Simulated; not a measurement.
# Scatterers in a linear Cu chain, part 2 of 6

Aim: how strongly do single defects scatter electrons in this chain?

DFT LDA, plane waves, PAW; relaxation of a chain's period (the session's first sound run).

So far. Step 2 (The relaxed wire): The cell's length comes to 2.215 Å with no moment.

### Step 3. Bands of the perfect wire

This step: DFT LDA, plane waves, PAW; channels and complex bands of a perfect chain.

At the relaxed period the Bloch states of the perfect chain are found at each energy: those that move forward count the open channels, and those that decay describe how a disturbance dies away inside the wire itself. An energy step of 0.035 eV is under the 0.039 eV that the program asks for its thermal average at 300 K.

Input file input.yaml:

```yaml
crystal:
  lattice:
    - [7.5, 0.0, 0.0]
    - [0.0, 7.5, 0.0]
    - [0.0, 0.0, 2.214808391]
  atoms:
    - { symbol: Cu, position: [0.5, 0.5, 0.0] }
kpoints:
  mp_grid: { grid: [1, 1, 37] }
scf:
  occupations: { method: fermi_dirac, width: 0.05 }
hamiltonian:
  xc: lda
output:
  transmission:
    e_range: [-2, 2]
    de: 0.035
    kmesh: [1, 1]
    reduced_basis: true
    leads: [[0, 0]]
```

Started as:

```console
> dft run input.yaml --threads 4 --pin off --max-ram 8192MiB --backend cpu --events-out ev --progress --plain --runs-dir out
```

Numbers of over 12 decimals in the logs are rounded to 6 here.

Log:

```text
[...]
Crystal: 1 atoms, lattice volume = 124.583 Å³
Basis set: ecut = 420 eV, 2463 PW (Γ)
Bands: 14, of which v1, the nominal top of the filled ones, is band 10 counted from 1 (9 counted from 0)
Symmetry: 16 space group operations
[...]
k-points: 19 of 37
[...]
SCF iter   1: F=—  HF=-6553.120116 eV  |F-HF|=—  |Δ(HF+E_count)|=         —  Δρ=5.96e-3  dr2=1.94e-2  ethr=1.77e-3  ⟨swp⟩=5.3  Hψ=1531  notcnv=0
[...]
SCF iter   7: F=-6553.120402 eV  HF=-6553.120402 eV  |F-HF|=1.81e-8  |Δ(HF+E_count)|=   9.62e-8  Δρ=6.01e-6  dr2=2.96e-8  ethr=5.26e-10  ⟨swp⟩=2.5  Hψ=748  notcnv=0
SCF 1 converged in 7 iterations: F = -6553.120402 eV  dr2 = 2.96e-8
[...]
transmission: 3 of 18 steps passed
transmission: 6 of 18 steps passed
[...]
transmission: 18 of 18 steps passed
SCF converged after 7 iterations
Free energy (F): -6553.120402 eV
[...]
Internal energy: -6553.104899 eV  (E = F + TS)
E sigma→0 (E₀):  -6553.112650 eV
Entropy (-TS):   -0.015503 eV (-15.503 meV/atom)
Fermi energy:    -3.533697 eV
[...]
--- Band table (eV; the first three rows and the last of 19) ---
  k-point 0: bands = [... 6 lower, -4.5334, -4.5309, -3.6035, -3.6035, -0.4683, -0.4683, 1.4891, 2.7498]
  k-point 1: bands = [... 6 lower, -4.5301, -4.5277, -3.6268, -3.6268, -0.4327, -0.4327, 1.5105, 2.7715]
  k-point 2: bands = [... 6 lower, -4.5204, -4.5180, -3.6938, -3.6938, -0.3283, -0.3283, 1.5747, 2.8367]
  k-point 18: bands = [... 6 lower, -4.0815, -4.0810, -3.6692, 0.7344, 4.0894, 6.8711, 6.8711, 8.5888]
--- Transmission ---
  basis      : 497 plane waves across, 3 finite elements along
  points     : 1, standing for a mesh of 1 x 1
  filling    : by the input's occupations and mesh, since the crystals that have channels conduct as metals do. If one of these is a semiconductor, that mesh has misplaced its level
  energies   : 115 from -2.000000 to 1.990000 eV about the Fermi level, 0.035000 eV apart; the leads are filled to 0.000000 eV, and channels, transmission and decay are at -0.005000 eV
  crystal 0  : Cu1, at the sites [0, 0], period 2.2148 Å: whole cells are its period
    offset         : up to 0.0000 Å between an atom of the period and one for which it stands
    filled         : 42.5 meV over the level at which it is neutral
    channels       : 1.000000e0 a spin
    conductance    : 1.5593e14 S/m² at 300 K; may be off by some 0.0 % by where its bands' edges are placed, 36.7 % from the distance to neutral
```

Elapsed: 4 s, on 4 threads of Intel Xeon 6975P-C (Granite Rapids), shared host; peak memory 0.45 GiB.

Numbers from this step:

```
energy at zero smearing                                  : -6553.1127 eV
channels at the energy nearest the Fermi level, one spin : 1
conductance of the lead as this run defines it           : 1.132 G₀
band gap                                                 : 0 eV
```

The open channels of the lead, one spin by energy, zero at the Fermi level:

| energy (eV) | open channels of the lead, one spin |
| --- | --- |
| -2.000 | 3 |
| -1.510 | 3 |
| -0.985 | 6 |
| -0.495 | 4 |
| -0.005 | 1 |
| 0.485 | 1 |
| 1.010 | 1 |
| 1.500 | 1 |

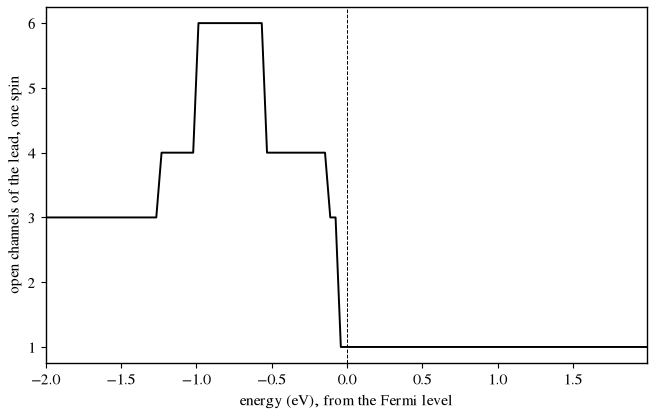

Open channels of the lead, one spin against energy.

The slowest values at each energy, most degenerate partners merged, listed up to 1.5 1/Å. Im kz of the slowest decaying states against energy, zero at the Fermi level:

| energy (eV) | decay 1 (Å⁻¹) | decay 2 (Å⁻¹) | decay 3 (Å⁻¹) | decay 4 (Å⁻¹) |
| --- | --- | --- | --- | --- |
| -2.0000 | 0.610 | 1.06 | 1.07 | 1.37 |
| -1.7550 | 0.507 | 0.962 | 0.969 | 1.35 |
| -1.5100 | 0.369 | 0.830 | 0.835 | 1.32 |
| -1.2650 | 0.108 | 0.634 | 0.639 | 1.30 |
| -0.9850 | 1.28 | 1.29 | 1.44 | - |
| -0.7400 | 1.26 | 1.27 | 1.42 | - |
| -0.4950 | 0.301 | 0.302 | 1.24 | 1.24 |
| -0.2500 | 0.671 | 0.672 | 1.21 | 1.22 |
| -0.0050 | 0.125 | 0.226 | 0.859 | 0.859 |
| 0.2400 | 0.258 | 0.385 | 0.990 | 0.990 |
| 0.4850 | 0.325 | 0.491 | 1.09 | 1.09 |
| 0.7650 | 0.370 | 0.584 | 1.09 | 1.15 |
| 1.0100 | 0.391 | 0.650 | 1.06 | 1.13 |
| 1.2550 | 0.401 | 0.707 | 1.02 | 1.12 |
| 1.5000 | 0.399 | 0.756 | 0.989 | 1.11 |
| 1.7450 | 0.388 | 0.799 | 0.954 | 1.09 |

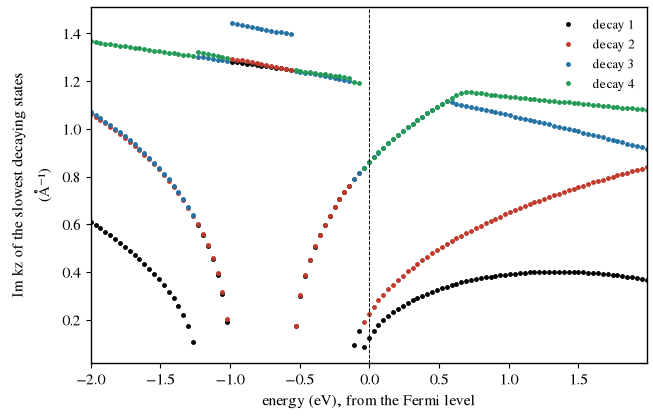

Im kz of the slowest decaying states against energy.

By hand: the program gives 1.5593 × 10^14 S/m² over the cell's cross-section of 56.25 Å² = 5.625 × 10^-19 m², so one cell conducts 8.771 × 10^-5 S. Divided by G0 = 2e²/h = 7.748 × 10^-5 S this is 1.13 G0, a resistance of 11.4 kΩ.

At the computed energy nearest the Fermi level there are 1 channel a spin, and the thermal average gives 1.13 G₀.

### Step 4. Relaxation of the scattering region, 13 atoms, spin none

This step: DFT LDA, plane waves, PAW; relaxation of a junction in a chain, ends held.

System of this step: linear Cu chain, one Cu replaced by Te. The cell holds 13 atoms: 12 Cu and 1 Te. Its edges and angles: a = 7.500 Å, b = 7.500 Å, c = 28.901 Å, α = 90.0°, β = 90.0°, γ = 90.0°. Regions: held atoms, 7 atoms (7 Cu); free atoms, 6 atoms (5 Cu and 1 Te). Vacuum lies along a and b. The structure's axis is c.

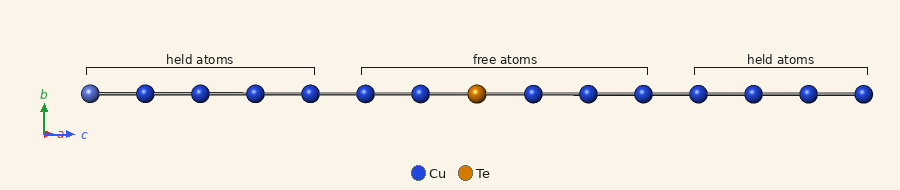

The cell of this step (copper blue, tellurium orange). Some periodic images of atoms are drawn too.

6 atoms at the defect are free to relax, while 7 stay where the perfect chain has them, so that the ends still repeat as a lead.

Input file input.yaml:

```yaml
crystal:
  lattice:
    - [7.5, 0.0, 0.0]
    - [0.0, 7.5, 0.0]
    - [0.0, 0.0, 28.9005090836]
  atoms:
    - { symbol: Cu, position: [0.5, 0.5, 0.0] }
    - { symbol: Cu, position: [0.5, 0.5, 0.076635619] }
    - { symbol: Cu, position: [0.5, 0.5, 0.153271237] }
    - { symbol: Cu, position: [0.5, 0.5, 0.229906856] }
    - { symbol: Cu, position: [0.5, 0.5, 0.306542474] }
    - { symbol: Cu, position: [0.5, 0.5, 0.383178093] }
    - { symbol: Te, position: [0.5, 0.5, 0.461682191] }
    - { symbol: Cu, position: [0.5, 0.5, 0.540186288] }
    - { symbol: Cu, position: [0.5, 0.5, 0.616821907] }
    - { symbol: Cu, position: [0.5, 0.5, 0.693457526] }
    - { symbol: Cu, position: [0.5, 0.5, 0.770093144] }
    - { symbol: Cu, position: [0.5, 0.5, 0.846728763] }
    - { symbol: Cu, position: [0.5, 0.5, 0.923364381] }
kpoints:
  mp_grid: { grid: [1, 1, 3] }
scf:
  occupations: { method: fermi_dirac, width: 0.05 }
hamiltonian:
  xc: lda
relax:
  constraints: [{ sites: [0, 1, 2, 3, 10, 11, 12] }]
  f_tol: 0.03
  max_steps: 40
```

Log:

```text
Warning: crystal.symmetry: narrowed to the stabiliser of the relax constraints — unitary ops 16 → 8; lowered at sites 3, 9 (the operations that carried what is held of a site onto what its image site leaves free; the constrained walk keeps no symmetry that its constraints do not admit)
[...]
Crystal: 13 atoms, lattice volume = 1625.654 Å³
Basis set: ecut = 420 eV, 31777 PW (Γ)
Bands: 147, of which v1, the nominal top of the filled ones, is band 122 counted from 1 (121 counted from 0)
Symmetry: 8 space group operations
k-points: 2 of 3 (time reversal used)
[...]
SCF iter   1: F=—  HF=-85464.448239 eV  |F-HF|=—  |Δ(HF+E_count)|=         —  Δρ=1.30e-2  dr2=9.20e0  ethr=1.77e-3  ⟨swp⟩=7.0  Hψ=1242  notcnv=0  defer=19
[...]
SCF iter  14: F=-85464.292437 eV  HF=-85464.292439 eV  |F-HF|=1.82e-6  |Δ(HF+E_count)|=   2.56e-6  Δρ=1.55e-5  dr2=4.20e-6  ethr=9.22e-9  ⟨swp⟩=3.0  Hψ=686  notcnv=0
smearing: bands 121 to 122 share 2.403 electrons (they would hold 2.000 with every lower band full and every higher one empty; bands counted from 0; each is filled to between 0.5838 and 0.6347 of a full level; at each k-point the levels lie within 8.1e-11 eV, against a smearing width of 0.0500 eV). The entropy term TS of this state is 0.2220 eV
SCF 1 converged in 14 iterations: F = -85464.292437 eV  dr2 = 4.20e-6
[...]
relax step   1: F+E_penalty+E_count = -85464.29243689 eV  Δ(F+E_penalty+E_count) = +0.000e0 eV  max|allowed force component| = 6.376e-1 eV/Å  Δτ_max = 0.0000 Å  (14 SCF iters, dr2 threshold 2.25e-5 eV, accepted)
[...]
SCF iter  10: F=-85464.315754 eV  HF=-85464.315776 eV  |F-HF|=2.19e-5  |Δ(HF+E_count)|=   3.26e-7  Δρ=3.19e-5  dr2=2.44e-5  ethr=1.04e-8  ⟨swp⟩=3.0  Hψ=688  notcnv=0
[...]
SCF 2 converged in 10 iterations: F = -85464.315754 eV  dr2 = 2.44e-5
[...]
relax step   2: F+E_penalty+E_count = -85464.31575378 eV  Δ(F+E_penalty+E_count) = -2.332e-2 eV  max|allowed force component| = 2.148e-1 eV/Å  Δτ_max = 0.0352 Å  (10 SCF iters, dr2 threshold 2.54e-5 eV, accepted)
SCF iter   1: F=—  HF=-85464.319994 eV  |F-HF|=—  |Δ(HF+E_count)|=         —  Δρ=3.79e-4  dr2=1.77e-3  ethr=6.26e-6  ⟨swp⟩=4.0  Hψ=572  notcnv=0  defer=30
[...]
SCF iter  10: F=-85464.318745 eV  HF=-85464.318747 eV  |F-HF|=1.23e-6  |Δ(HF+E_count)|=   3.50e-7  Δρ=8.51e-6  dr2=1.72e-6  ethr=1.18e-9  ⟨swp⟩=3.5  Hψ=700  notcnv=0
[...]
SCF 3 converged in 10 iterations: F = -85464.318745 eV  dr2 = 1.72e-6
relax step   3: F+E_penalty+E_count = -85464.31874537 eV  Δ(F+E_penalty+E_count) = -2.992e-3 eV  max|allowed force component| = 1.527e-2 eV/Å  Δτ_max = 0.0175 Å  (10 SCF iters, dr2 threshold 2.88e-6 eV, accepted)
[...]
SCF iter   5: F=-85464.318747 eV  HF=-85464.318747 eV  |F-HF|=3.52e-8  |Δ(HF+E_count)|=   8.11e-9  Δρ=1.39e-6  dr2=4.34e-8  ethr=4.10e-11  ⟨swp⟩=3.0  Hψ=898  notcnv=0
[...]
SCF 4 converged in 5 iterations: F = -85464.318747 eV  dr2 = 4.34e-8
relax step   4: F+E_penalty+E_count = -85464.31874689 eV  Δ(F+E_penalty+E_count) = -1.516e-6 eV  max|allowed force component| = 1.522e-2 eV/Å  Δτ_max = 0.0000 Å  (5 SCF iters, accepted)
SCF converged after 5 iterations
Free energy (F): -85464.318747 eV
[...]
Internal energy: -85464.097614 eV  (E = F + TS)
E sigma→0 (E₀):  -85464.208181 eV
Entropy (-TS):   -0.221132 eV (-17.010 meV/atom)
Fermi energy:    -3.452703 eV
[...]
--- Forces (eV/Å), atoms counted from 1 ---
  atom   1  Cu     0.00000000     0.00000000     0.08774009
  atom   2  Cu    -0.00000000     0.00000000    -0.09315447
  atom   3  Cu     0.00000000     0.00000000     0.08738962
  atom   4  Cu     0.00000000     0.00000000    -0.16831637
  atom   5  Cu     0.00000000     0.00000000     0.01306679
  atom   6  Cu     0.00000000     0.00000000    -0.01235967
  atom   7  Te    -0.00000000     0.00000000    -0.00000117
  atom   8  Cu     0.00000000     0.00000000     0.01353200
  atom   9  Cu     0.00000000     0.00000000    -0.01521935
  atom  10  Cu    -0.00000000     0.00000000     0.01331651
  atom  11  Cu    -0.00000000     0.00000000     0.06394497
  atom  12  Cu     0.00000000     0.00000000     0.09834902
  atom  13  Cu     0.00000000     0.00000000    -0.08826839
  max |Σ_I F_I| component: 1.96e-5 eV/Å
--- Relaxed structure (4 steps of the walk, 4 accepted, 0 SCFs on fresh bases) ---
  F+E_penalty+E_count = -85464.31874689 eV   max|allowed force component| = 1.522e-2 eV/Å
  atoms:
    - { symbol: Cu, position: [0.5, 0.5, 1.923077108881075e-10] }
    - { symbol: Cu, position: [0.5, 0.5, 0.076636] }
    - { symbol: Cu, position: [0.5, 0.5, 0.153271] }
    - { symbol: Cu, position: [0.5, 0.5, 0.229907] }
    - { symbol: Cu, position: [0.5, 0.5, 0.306125] }
    - { symbol: Cu, position: [0.5, 0.5, 0.382064] }
    - { symbol: Te, position: [0.5, 0.5, 0.462037] }
    - { symbol: Cu, position: [0.5, 0.5, 0.542012] }
    - { symbol: Cu, position: [0.5, 0.5, 0.617950] }
    - { symbol: Cu, position: [0.5, 0.5, 0.694184] }
    - { symbol: Cu, position: [0.5, 0.5, 0.770093] }
    - { symbol: Cu, position: [0.5, 0.5, 0.846729] }
    - { symbol: Cu, position: [0.5, 0.5, 0.923364] }
```

Elapsed: 21 s, on 4 threads; peak memory 2.1 GiB; 77 s of CPU time.

Relaxation path:

| step | energy less that of the first step (eV) | largest force component (eV/Å) |
| --- | --- | --- |
| 1 | 0.0000 | 0.6376 |
| 2 | -0.0233 | 0.2148 |
| 3 | -0.0263 | 0.0153 |
| 4 | -0.0263 | 0.0152 |

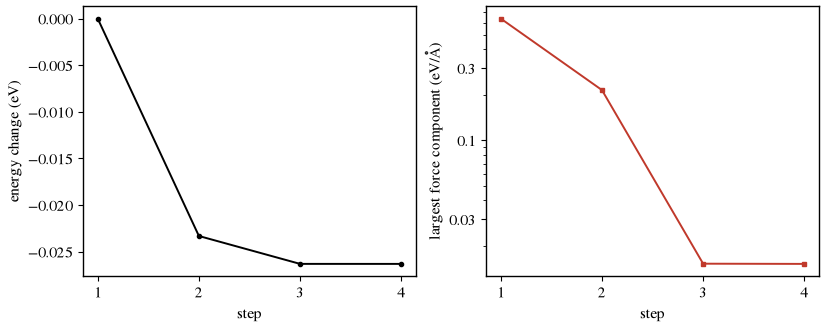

Energy and largest force along the relaxation.

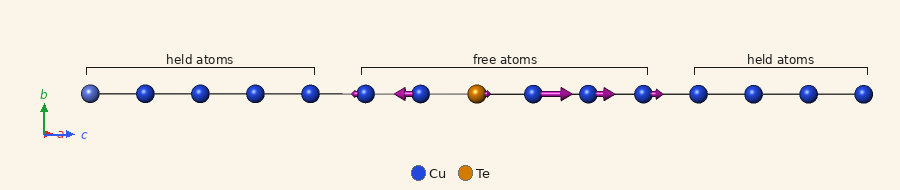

Displacements in the relaxation, exaggerated; the longest in the cell stands for 0.05 Å. Some periodic images of atoms are drawn too.

The atoms that moved most (Å):

| atom | dx | dy | dz | length |
| --- | --- | --- | --- | --- |
| Cu8 | 0.000 | 0.000 | 0.053 | 0.053 |
| Cu9 | 0.000 | 0.000 | 0.033 | 0.033 |
| Cu6 | 0.000 | 0.000 | -0.032 | 0.032 |
| Cu10 | 0.000 | 0.000 | 0.021 | 0.021 |
| Cu5 | 0.000 | 0.000 | -0.012 | 0.012 |
| Te7 | 0.000 | 0.000 | 0.010 | 0.010 |

This step gave:

| Item | Value |
| --- | --- |
| energy at zero smearing | -85464.2082 eV |

The largest force component on a free atom ends at 0.015 eV/Å, under the limit of 0.03. Te ends nearest to Cu at 2.31 Å and Cu at 2.31 Å.

(Continued in part 3 of 6.)

[Logs are printed without paths, hosts, clocks, repeated set-up lines and the standing remarks that a program may print on its own settings, such as how far it seeks lower states.]

[Hosts, paths, dates, database ids (printed as entryN), source tags and the programs' standing remarks are cut or masked in the printed files.]
